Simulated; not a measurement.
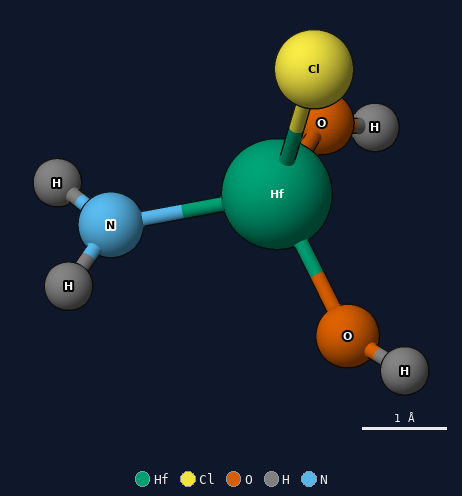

*The input geometry (ball-and-stick view, seen at a tilt). Sticks mark near contacts.*

# HfNH$_{4}$ClO$_{2}$: molecular dynamics (part 1 of 2)

- system: HfNH$_{4}$ClO$_{2}$
- method: RKS B3LYP-D4/def2-mTZVP

It belongs to a series of runs on one base structure; here: dynamics from the start.

The input
```yaml
crystal:
  periodic: [false, false, false]
  atoms:
    - { symbol: Hf, position_ang: [-0.054676, -0.013404, 0.091948] }
    - { symbol: Cl, position_ang: [-0.02817, 0.091396, 2.497283] }
    - { symbol: O, position_ang: [1.778809, -0.044346, -0.554321] }
    - { symbol: H, position_ang: [2.42638, -0.595139, -1.00273] }
    - { symbol: "N", position_ang: [-0.919079, 1.650858, -0.695258] }
    - { symbol: H, position_ang: [-1.908264, 1.774056, -0.882781] }
    - { symbol: H, position_ang: [-0.42379, 2.48246, -0.997666] }
    - { symbol: O, position_ang: [-1.150733, -1.518959, -0.454691] }
    - { symbol: H, position_ang: [-1.526975, -2.347223, -0.144283] }
basis:
  gaussian: { orbitals: def2-mTZVP }
hamiltonian:
  xc: b3lyp
  dispersion: d4
md:
  timestep: 0.5
  n_steps: 150
  ensemble: nve
  temperature: 1000.0
  initial_velocities: maxwell_boltzmann
  seed: 922163
  masses: [{ species: H, mass: 2.014 }]
```

Machine: 4 threads of Arm Neoverse V1, 24 GiB of memory available, shared host.

Command:
```bash
dft run input.yaml --threads 4 --pin off --max-ram 5120MiB --backend cpu --events-out ev --progress --plain --runs-dir out
```

Output
```
Engine: dft, aarch64-unknown-linux-gnu
Functional definition: B3LYP
  parameter a0 = 0.2
  parameter ax = 0.72
  parameter ac = 0.81
  exchange = (1 - a0 - ax)*slater_x + ax*b88_x + a0*exact_x
  correlation = (1 - ac)*vwn_rpa_c + ac*lyp_c
1204 factors; their error is unknown
mean field evaluation 1: about -19467.5943 eV, gradient 1.1e2 eV
mean field evaluation 2: about -19360.5542 eV, gradient 2.5e2 eV
mean field evaluation 4: about -19488.0992 eV, gradient 1.5e1 eV
mean field evaluation 8: about -19488.5639 eV, gradient 8.7e-2 eV
mean field evaluation 16: about -19488.6274 eV, gradient 5.3e-5 eV
mean field -19488.62744660 eV, -716.1938487963 hartree, gradient 5.3e-5 eV, S^2 0.000000; 0 other end points of the search recorded, 0 dependent functions left out
the calculation of the forces begins
reference -19488.62773006 eV, -716.1938592133 hartree; 28, 28 occupied and 109, 109 virtual orbitals, 1204 factors
md step     0: t =     0.00 fs  T =  1000.0 K  F+E_penalty+E_count = -19488.91144610 eV  E_kin = 0.904820 eV  conserved = -19488.00662610 eV  (30 SCF iters)
these checks for a lower state are left out or cut short: starts, cluster_reference, orbital_swaps, neighbouring_geometries, increment
1204 factors; their error is unknown
mean field -19488.60631067 eV, -716.1930720655 hartree, gradient 9.3e-6 eV, S^2 0.000000; 0 other end points of the search recorded, 0 dependent functions left out
the calculation of the forces begins
reference -19488.60659551 eV, -716.1930825331 hartree; 28, 28 occupied and 109, 109 virtual orbitals, 1204 factors
md step     1: t =     0.50 fs  T =   976.4 K  F+E_penalty+E_count = -19488.88987335 eV  E_kin = 0.883455 eV  conserved = -19488.00641881 eV  (34 SCF iters, 3 dispersion substeps)
[... from here on the SCF iterations and repeated set-up lines of each step are left out, up to the last step ...]
md step     2: t =     1.00 fs  T =   910.8 K  F+E_penalty+E_count = -19488.82969821 eV  E_kin = 0.824115 eV  conserved = -19488.00558358 eV  (33 SCF iters, 3 dispersion substeps)
md step     3: t =     1.50 fs  T =   818.3 K  F+E_penalty+E_count = -19488.74467515 eV  E_kin = 0.740394 eV  conserved = -19488.00428143 eV  (34 SCF iters, 3 dispersion substeps)
md step     4: t =     2.00 fs  T =   721.5 K  F+E_penalty+E_count = -19488.65571966 eV  E_kin = 0.652868 eV  conserved = -19488.00285121 eV  (34 SCF iters, 3 dispersion substeps)
md step     5: t =     2.50 fs  T =   645.1 K  F+E_penalty+E_count = -19488.58545067 eV  E_kin = 0.583691 eV  conserved = -19488.00176005 eV  (33 SCF iters, 3 dispersion substeps)
md step     6: t =     3.00 fs  T =   607.4 K  F+E_penalty+E_count = -19488.55098173 eV  E_kin = 0.549579 eV  conserved = -19488.00140271 eV  (32 SCF iters, 3 dispersion substeps)
md step     7: t =     3.50 fs  T =   614.6 K  F+E_penalty+E_count = -19488.55797286 eV  E_kin = 0.556105 eV  conserved = -19488.00186745 eV  (33 SCF iters, 3 dispersion substeps)
md step     8: t =     4.00 fs  T =   659.1 K  F+E_penalty+E_count = -19488.59926610 eV  E_kin = 0.596374 eV  conserved = -19488.00289195 eV  (34 SCF iters, 3 dispersion substeps)
md step     9: t =     4.50 fs  T =   723.5 K  F+E_penalty+E_count = -19488.65872461 eV  E_kin = 0.654666 eV  conserved = -19488.00405855 eV  (33 SCF iters, 3 dispersion substeps)
md step    10: t =     5.00 fs  T =   787.4 K  F+E_penalty+E_count = -19488.71753249 eV  E_kin = 0.712498 eV  conserved = -19488.00503491 eV  (33 SCF iters, 3 dispersion substeps)
md step    11: t =     5.50 fs  T =   833.1 K  F+E_penalty+E_count = -19488.75945849 eV  E_kin = 0.753788 eV  conserved = -19488.00567003 eV  (33 SCF iters, 3 dispersion substeps)
md step    12: t =     6.00 fs  T =   848.3 K  F+E_penalty+E_count = -19488.77353776 eV  E_kin = 0.767600 eV  conserved = -19488.00593786 eV  (33 SCF iters, 3 dispersion substeps)
md step    13: t =     6.50 fs  T =   827.8 K  F+E_penalty+E_count = -19488.75482078 eV  E_kin = 0.748981 eV  conserved = -19488.00583949 eV  (33 SCF iters, 3 dispersion substeps)
md step    14: t =     7.00 fs  T =   772.7 K  F+E_penalty+E_count = -19488.70452076 eV  E_kin = 0.699161 eV  conserved = -19488.00536005 eV  (34 SCF iters, 3 dispersion substeps)
md step    15: t =     7.50 fs  T =   691.5 K  F+E_penalty+E_count = -19488.63017477 eV  E_kin = 0.625667 eV  conserved = -19488.00450775 eV  (34 SCF iters, 3 dispersion substeps)
md step    16: t =     8.00 fs  T =   598.9 K  F+E_penalty+E_count = -19488.54528478 eV  E_kin = 0.541888 eV  conserved = -19488.00339704 eV  (34 SCF iters, 3 dispersion substeps)
md step    17: t =     8.50 fs  T =   513.9 K  F+E_penalty+E_count = -19488.46728501 eV  E_kin = 0.464985 eV  conserved = -19488.00229981 eV  (34 SCF iters, 3 dispersion substeps)
md step    18: t =     9.00 fs  T =   454.9 K  F+E_penalty+E_count = -19488.41322453 eV  E_kin = 0.411647 eV  conserved = -19488.00157754 eV  (31 SCF iters, 3 dispersion substeps)
md step    19: t =     9.50 fs  T =   434.1 K  F+E_penalty+E_count = -19488.39425103 eV  E_kin = 0.392750 eV  conserved = -19488.00150142 eV  (33 SCF iters, 3 dispersion substeps)
md step    20: t =    10.00 fs  T =   452.5 K  F+E_penalty+E_count = -19488.41154784 eV  E_kin = 0.409462 eV  conserved = -19488.00208592 eV  (34 SCF iters, 3 dispersion substeps)
md step    21: t =    10.50 fs  T =   500.7 K  F+E_penalty+E_count = -19488.45610156 eV  E_kin = 0.453016 eV  conserved = -19488.00308534 eV  (33 SCF iters, 3 dispersion substeps)
md step    22: t =    11.00 fs  T =   561.7 K  F+E_penalty+E_count = -19488.51235567 eV  E_kin = 0.508202 eV  conserved = -19488.00415342 eV  (34 SCF iters, 3 dispersion substeps)
md step    23: t =    11.50 fs  T =   617.2 K  F+E_penalty+E_count = -19488.56347895 eV  E_kin = 0.558459 eV  conserved = -19488.00501961 eV  (34 SCF iters, 3 dispersion substeps)
md step    24: t =    12.00 fs  T =   652.2 K  F+E_penalty+E_count = -19488.59565277 eV  E_kin = 0.590093 eV  conserved = -19488.00556012 eV  (34 SCF iters, 3 dispersion substeps)
md step    25: t =    12.50 fs  T =   657.0 K  F+E_penalty+E_count = -19488.60023729 eV  E_kin = 0.594480 eV  conserved = -19488.00575683 eV  (34 SCF iters, 3 dispersion substeps)
md step    26: t =    13.00 fs  T =   628.5 K  F+E_penalty+E_count = -19488.57429678 eV  E_kin = 0.568679 eV  conserved = -19488.00561803 eV  (34 SCF iters, 3 dispersion substeps)
md step    27: t =    13.50 fs  T =   569.7 K  F+E_penalty+E_count = -19488.52058141 eV  E_kin = 0.515450 eV  conserved = -19488.00513145 eV  (33 SCF iters, 3 dispersion substeps)
md step    28: t =    14.00 fs  T =   490.0 K  F+E_penalty+E_count = -19488.44761620 eV  E_kin = 0.443326 eV  conserved = -19488.00429022 eV  (33 SCF iters, 3 dispersion substeps)
md step    29: t =    14.50 fs  T =   404.9 K  F+E_penalty+E_count = -19488.36951308 eV  E_kin = 0.366330 eV  conserved = -19488.00318299 eV  (33 SCF iters, 3 dispersion substeps)
md step    30: t =    15.00 fs  T =   333.9 K  F+E_penalty+E_count = -19488.30424028 eV  E_kin = 0.302162 eV  conserved = -19488.00207792 eV  (34 SCF iters, 3 dispersion substeps)
md step    31: t =    15.50 fs  T =   296.1 K  F+E_penalty+E_count = -19488.26927261 eV  E_kin = 0.267887 eV  conserved = -19488.00138527 eV  (34 SCF iters, 3 dispersion substeps)
md step    32: t =    16.00 fs  T =   302.7 K  F+E_penalty+E_count = -19488.27534033 eV  E_kin = 0.273890 eV  conserved = -19488.00145071 eV  (33 SCF iters, 3 dispersion substeps)
md step    33: t =    16.50 fs  T =   352.6 K  F+E_penalty+E_count = -19488.32132792 eV  E_kin = 0.319011 eV  conserved = -19488.00231692 eV  (33 SCF iters, 3 dispersion substeps)
md step    34: t =    17.00 fs  T =   431.1 K  F+E_penalty+E_count = -19488.39371280 eV  E_kin = 0.390039 eV  conserved = -19488.00367406 eV  (34 SCF iters, 3 dispersion substeps)
md step    35: t =    17.50 fs  T =   515.2 K  F+E_penalty+E_count = -19488.47122378 eV  E_kin = 0.466174 eV  conserved = -19488.00504941 eV  (34 SCF iters, 3 dispersion substeps)
md step    36: t =    18.00 fs  T =   581.3 K  F+E_penalty+E_count = -19488.53205831 eV  E_kin = 0.526017 eV  conserved = -19488.00604137 eV  (34 SCF iters, 3 dispersion substeps)
md step    37: t =    18.50 fs  T =   612.1 K  F+E_penalty+E_count = -19488.56022752 eV  E_kin = 0.553803 eV  conserved = -19488.00642490 eV  (31 SCF iters, 3 dispersion substeps)
md step    38: t =    19.00 fs  T =   600.3 K  F+E_penalty+E_count = -19488.54929561 eV  E_kin = 0.543159 eV  conserved = -19488.00613703 eV  (34 SCF iters, 3 dispersion substeps)
md step    39: t =    19.50 fs  T =   550.7 K  F+E_penalty+E_count = -19488.50350566 eV  E_kin = 0.498255 eV  conserved = -19488.00525031 eV  (34 SCF iters, 3 dispersion substeps)
md step    40: t =    20.00 fs  T =   478.1 K  F+E_penalty+E_count = -19488.43659692 eV  E_kin = 0.432612 eV  conserved = -19488.00398520 eV  (34 SCF iters, 3 dispersion substeps)
md step    41: t =    20.50 fs  T =   404.0 K  F+E_penalty+E_count = -19488.36821930 eV  E_kin = 0.365510 eV  conserved = -19488.00270921 eV  (34 SCF iters, 3 dispersion substeps)
md step    42: t =    21.00 fs  T =   349.6 K  F+E_penalty+E_count = -19488.31815441 eV  E_kin = 0.316319 eV  conserved = -19488.00183524 eV  (34 SCF iters, 3 dispersion substeps)
md step    43: t =    21.50 fs  T =   329.7 K  F+E_penalty+E_count = -19488.29997093 eV  E_kin = 0.298339 eV  conserved = -19488.00163199 eV  (34 SCF iters, 3 dispersion substeps)
md step    44: t =    22.00 fs  T =   348.0 K  F+E_penalty+E_count = -19488.31692031 eV  E_kin = 0.314839 eV  conserved = -19488.00208169 eV  (34 SCF iters, 3 dispersion substeps)
md step    45: t =    22.50 fs  T =   397.0 K  F+E_penalty+E_count = -19488.36211496 eV  E_kin = 0.359199 eV  conserved = -19488.00291590 eV  (34 SCF iters, 3 dispersion substeps)
md step    46: t =    23.00 fs  T =   462.7 K  F+E_penalty+E_count = -19488.42249240 eV  E_kin = 0.418699 eV  conserved = -19488.00379330 eV  (34 SCF iters, 3 dispersion substeps)
md step    47: t =    23.50 fs  T =   530.0 K  F+E_penalty+E_count = -19488.48399806 eV  E_kin = 0.479526 eV  conserved = -19488.00447189 eV  (34 SCF iters, 3 dispersion substeps)
md step    48: t =    24.00 fs  T =   586.4 K  F+E_penalty+E_count = -19488.53543463 eV  E_kin = 0.530565 eV  conserved = -19488.00486922 eV  (34 SCF iters, 3 dispersion substeps)
md step    49: t =    24.50 fs  T =   624.4 K  F+E_penalty+E_count = -19488.56997165 eV  E_kin = 0.564949 eV  conserved = -19488.00502255 eV  (34 SCF iters, 3 dispersion substeps)
md step    50: t =    25.00 fs  T =   640.8 K  F+E_penalty+E_count = -19488.58480745 eV  E_kin = 0.579797 eV  conserved = -19488.00501023 eV  (34 SCF iters, 3 dispersion substeps)
md step    51: t =    25.50 fs  T =   635.7 K  F+E_penalty+E_count = -19488.58011857 eV  E_kin = 0.575235 eV  conserved = -19488.00488372 eV  (34 SCF iters, 3 dispersion substeps)
md step    52: t =    26.00 fs  T =   611.9 K  F+E_penalty+E_count = -19488.55831291 eV  E_kin = 0.553678 eV  conserved = -19488.00463516 eV  (34 SCF iters, 3 dispersion substeps)
md step    53: t =    26.50 fs  T =   574.5 K  F+E_penalty+E_count = -19488.52407545 eV  E_kin = 0.519863 eV  conserved = -19488.00421211 eV  (34 SCF iters, 3 dispersion substeps)
md step    54: t =    27.00 fs  T =   532.0 K  F+E_penalty+E_count = -19488.48497358 eV  E_kin = 0.481390 eV  conserved = -19488.00358381 eV  (33 SCF iters, 3 dispersion substeps)
md step    55: t =    27.50 fs  T =   496.0 K  F+E_penalty+E_count = -19488.45163421 eV  E_kin = 0.448798 eV  conserved = -19488.00283660 eV  (34 SCF iters, 3 dispersion substeps)
md step    56: t =    28.00 fs  T =   479.6 K  F+E_penalty+E_count = -19488.43614272 eV  E_kin = 0.433916 eV  conserved = -19488.00222702 eV  (30 SCF iters, 3 dispersion substeps)
md step    57: t =    28.50 fs  T =   492.8 K  F+E_penalty+E_count = -19488.44802489 eV  E_kin = 0.445925 eV  conserved = -19488.00210005 eV  (34 SCF iters, 3 dispersion substeps)
md step    58: t =    29.00 fs  T =   537.6 K  F+E_penalty+E_count = -19488.48913037 eV  E_kin = 0.486459 eV  conserved = -19488.00267101 eV  (34 SCF iters, 3 dispersion substeps)
md step    59: t =    29.50 fs  T =   604.3 K  F+E_penalty+E_count = -19488.55059081 eV  E_kin = 0.546761 eV  conserved = -19488.00382961 eV  (34 SCF iters, 3 dispersion substeps)
md step    60: t =    30.00 fs  T =   673.6 K  F+E_penalty+E_count = -19488.61461372 eV  E_kin = 0.609463 eV  conserved = -19488.00515107 eV  (34 SCF iters, 3 dispersion substeps)
md step    61: t =    30.50 fs  T =   723.7 K  F+E_penalty+E_count = -19488.66091759 eV  E_kin = 0.654805 eV  conserved = -19488.00611270 eV  (34 SCF iters, 3 dispersion substeps)
md step    62: t =    31.00 fs  T =   738.6 K  F+E_penalty+E_count = -19488.67465538 eV  E_kin = 0.668310 eV  conserved = -19488.00634557 eV  (34 SCF iters, 3 dispersion substeps)
md step    63: t =    31.50 fs  T =   714.3 K  F+E_penalty+E_count = -19488.65206868 eV  E_kin = 0.646287 eV  conserved = -19488.00578131 eV  (32 SCF iters, 3 dispersion substeps)
md step    64: t =    32.00 fs  T =   659.7 K  F+E_penalty+E_count = -19488.60156573 eV  E_kin = 0.596895 eV  conserved = -19488.00467058 eV  (32 SCF iters, 3 dispersion substeps)
md step    65: t =    32.50 fs  T =   592.9 K  F+E_penalty+E_count = -19488.53991822 eV  E_kin = 0.536442 eV  conserved = -19488.00347609 eV  (33 SCF iters, 3 dispersion substeps)
md step    66: t =    33.00 fs  T =   533.3 K  F+E_penalty+E_count = -19488.48524238 eV  E_kin = 0.482584 eV  conserved = -19488.00265834 eV  (33 SCF iters, 3 dispersion substeps)
md step    67: t =    33.50 fs  T =   494.6 K  F+E_penalty+E_count = -19488.45001857 eV  E_kin = 0.447569 eV  conserved = -19488.00245006 eV  (34 SCF iters, 3 dispersion substeps)
md step    68: t =    34.00 fs  T =   480.4 K  F+E_penalty+E_count = -19488.43748514 eV  E_kin = 0.434711 eV  conserved = -19488.00277367 eV  (34 SCF iters, 3 dispersion substeps)
md step    69: t =    34.50 fs  T =   485.5 K  F+E_penalty+E_count = -19488.44264944 eV  E_kin = 0.439297 eV  conserved = -19488.00335202 eV  (33 SCF iters, 3 dispersion substeps)
md step    70: t =    35.00 fs  T =   500.1 K  F+E_penalty+E_count = -19488.45637260 eV  E_kin = 0.452476 eV  conserved = -19488.00389653 eV  (33 SCF iters, 3 dispersion substeps)
md step    71: t =    35.50 fs  T =   514.5 K  F+E_penalty+E_count = -19488.46977846 eV  E_kin = 0.465544 eV  conserved = -19488.00423468 eV  (34 SCF iters, 3 dispersion substeps)
md step    72: t =    36.00 fs  T =   522.4 K  F+E_penalty+E_count = -19488.47703665 eV  E_kin = 0.472705 eV  conserved = -19488.00433116 eV  (33 SCF iters, 3 dispersion substeps)
md step    73: t =    36.50 fs  T =   521.5 K  F+E_penalty+E_count = -19488.47607607 eV  E_kin = 0.471829 eV  conserved = -19488.00424744 eV  (33 SCF iters, 3 dispersion substeps)
md step    74: t =    37.00 fs  T =   512.5 K  F+E_penalty+E_count = -19488.46776992 eV  E_kin = 0.463683 eV  conserved = -19488.00408660 eV  (31 SCF iters, 3 dispersion substeps)
md step    75: t =    37.50 fs  T =   497.9 K  F+E_penalty+E_count = -19488.45442165 eV  E_kin = 0.450475 eV  conserved = -19488.00394640 eV  (33 SCF iters, 3 dispersion substeps)
md step    76: t =    38.00 fs  T =   480.1 K  F+E_penalty+E_count = -19488.43828477 eV  E_kin = 0.434398 eV  conserved = -19488.00388683 eV  (34 SCF iters, 3 dispersion substeps)
md step    77: t =    38.50 fs  T =   460.6 K  F+E_penalty+E_count = -19488.42064088 eV  E_kin = 0.416731 eV  conserved = -19488.00391021 eV  (32 SCF iters, 3 dispersion substeps)
md step    78: t =    39.00 fs  T =   439.6 K  F+E_penalty+E_count = -19488.40174314 eV  E_kin = 0.397785 eV  conserved = -19488.00395835 eV  (33 SCF iters, 3 dispersion substeps)
md step    79: t =    39.50 fs  T =   417.5 K  F+E_penalty+E_count = -19488.38165340 eV  E_kin = 0.377718 eV  conserved = -19488.00393570 eV  (34 SCF iters, 3 dispersion substeps)
md step    80: t =    40.00 fs  T =   395.5 K  F+E_penalty+E_count = -19488.36158880 eV  E_kin = 0.357821 eV  conserved = -19488.00376786 eV  (34 SCF iters, 3 dispersion substeps)
md step    81: t =    40.50 fs  T =   377.3 K  F+E_penalty+E_count = -19488.34488652 eV  E_kin = 0.341406 eV  conserved = -19488.00348025 eV  (34 SCF iters, 3 dispersion substeps)
md step    82: t =    41.00 fs  T =   368.3 K  F+E_penalty+E_count = -19488.33646211 eV  E_kin = 0.333224 eV  conserved = -19488.00323789 eV  (33 SCF iters, 3 dispersion substeps)
md step    83: t =    41.50 fs  T =   372.5 K  F+E_penalty+E_count = -19488.34028939 eV  E_kin = 0.337021 eV  conserved = -19488.00326804 eV  (34 SCF iters, 3 dispersion substeps)
md step    84: t =    42.00 fs  T =   389.5 K  F+E_penalty+E_count = -19488.35611768 eV  E_kin = 0.352445 eV  conserved = -19488.00367289 eV  (34 SCF iters, 3 dispersion substeps)
md step    85: t =    42.50 fs  T =   413.1 K  F+E_penalty+E_count = -19488.37810520 eV  E_kin = 0.373817 eV  conserved = -19488.00428802 eV  (34 SCF iters, 3 dispersion substeps)
md step    86: t =    43.00 fs  T =   433.8 K  F+E_penalty+E_count = -19488.39727973 eV  E_kin = 0.392517 eV  conserved = -19488.00476273 eV  (34 SCF iters, 3 dispersion substeps)
md step    87: t =    43.50 fs  T =   444.1 K  F+E_penalty+E_count = -19488.40661393 eV  E_kin = 0.401787 eV  conserved = -19488.00482727 eV  (33 SCF iters, 3 dispersion substeps)
md step    88: t =    44.00 fs  T =   442.5 K  F+E_penalty+E_count = -19488.40492666 eV  E_kin = 0.400426 eV  conserved = -19488.00450046 eV  (33 SCF iters, 3 dispersion substeps)
md step    89: t =    44.50 fs  T =   433.9 K  F+E_penalty+E_count = -19488.39666315 eV  E_kin = 0.392617 eV  conserved = -19488.00404639 eV  (34 SCF iters, 3 dispersion substeps)
md step    90: t =    45.00 fs  T =   424.8 K  F+E_penalty+E_count = -19488.38814279 eV  E_kin = 0.384403 eV  conserved = -19488.00374001 eV  (34 SCF iters, 3 dispersion substeps)
md step    91: t =    45.50 fs  T =   419.8 K  F+E_penalty+E_count = -19488.38356246 eV  E_kin = 0.379884 eV  conserved = -19488.00367842 eV  (33 SCF iters, 3 dispersion substeps)
md step    92: t =    46.00 fs  T =   419.6 K  F+E_penalty+E_count = -19488.38348616 eV  E_kin = 0.379704 eV  conserved = -19488.00378217 eV  (34 SCF iters, 3 dispersion substeps)
md step    93: t =    46.50 fs  T =   422.2 K  F+E_penalty+E_count = -19488.38592545 eV  E_kin = 0.382009 eV  conserved = -19488.00391597 eV  (31 SCF iters, 3 dispersion substeps)
md step    94: t =    47.00 fs  T =   424.8 K  F+E_penalty+E_count = -19488.38834408 eV  E_kin = 0.384357 eV  conserved = -19488.00398700 eV  (34 SCF iters, 3 dispersion substeps)
md step    95: t =    47.50 fs  T =   425.7 K  F+E_penalty+E_count = -19488.38913742 eV  E_kin = 0.385175 eV  conserved = -19488.00396278 eV  (33 SCF iters, 3 dispersion substeps)
md step    96: t =    48.00 fs  T =   424.8 K  F+E_penalty+E_count = -19488.38821784 eV  E_kin = 0.384368 eV  conserved = -19488.00385029 eV  (34 SCF iters, 3 dispersion substeps)
md step    97: t =    48.50 fs  T =   423.6 K  F+E_penalty+E_count = -19488.38695087 eV  E_kin = 0.383271 eV  conserved = -19488.00367953 eV  (33 SCF iters, 3 dispersion substeps)
md step    98: t =    49.00 fs  T =   424.6 K  F+E_penalty+E_count = -19488.38769395 eV  E_kin = 0.384196 eV  conserved = -19488.00349773 eV  (34 SCF iters, 3 dispersion substeps)
md step    99: t =    49.50 fs  T =   430.7 K  F+E_penalty+E_count = -19488.39305059 eV  E_kin = 0.389686 eV  conserved = -19488.00336421 eV  (33 SCF iters, 3 dispersion substeps)
md step   100: t =    50.00 fs  T =   443.9 K  F+E_penalty+E_count = -19488.40494609 eV  E_kin = 0.401609 eV  conserved = -19488.00333753 eV  (33 SCF iters, 3 dispersion substeps)
md step   101: t =    50.50 fs  T =   464.5 K  F+E_penalty+E_count = -19488.42373224 eV  E_kin = 0.420275 eV  conserved = -19488.00345706 eV  (33 SCF iters, 3 dispersion substeps)
md step   102: t =    51.00 fs  T =   490.6 K  F+E_penalty+E_count = -19488.44760753 eV  E_kin = 0.443884 eV  conserved = -19488.00372376 eV  (33 SCF iters, 3 dispersion substeps)
md step   103: t =    51.50 fs  T =   517.8 K  F+E_penalty+E_count = -19488.47264138 eV  E_kin = 0.468554 eV  conserved = -19488.00408690 eV  (34 SCF iters, 3 dispersion substeps)
md step   104: t =    52.00 fs  T =   540.6 K  F+E_penalty+E_count = -19488.49359194 eV  E_kin = 0.489147 eV  conserved = -19488.00444452 eV  (34 SCF iters, 3 dispersion substeps)
md step   105: t =    52.50 fs  T =   553.5 K  F+E_penalty+E_count = -19488.50547966 eV  E_kin = 0.500811 eV  conserved = -19488.00466875 eV  (33 SCF iters, 3 dispersion substeps)
```

Run time: the B3LYP-D4/def2-mTZVP dynamics run behind this (9 atoms in its input) took 6.3 min of wall time on 4 threads of Arm Neoverse V1. The machine was shared, so the time is rough. The program was a development build.
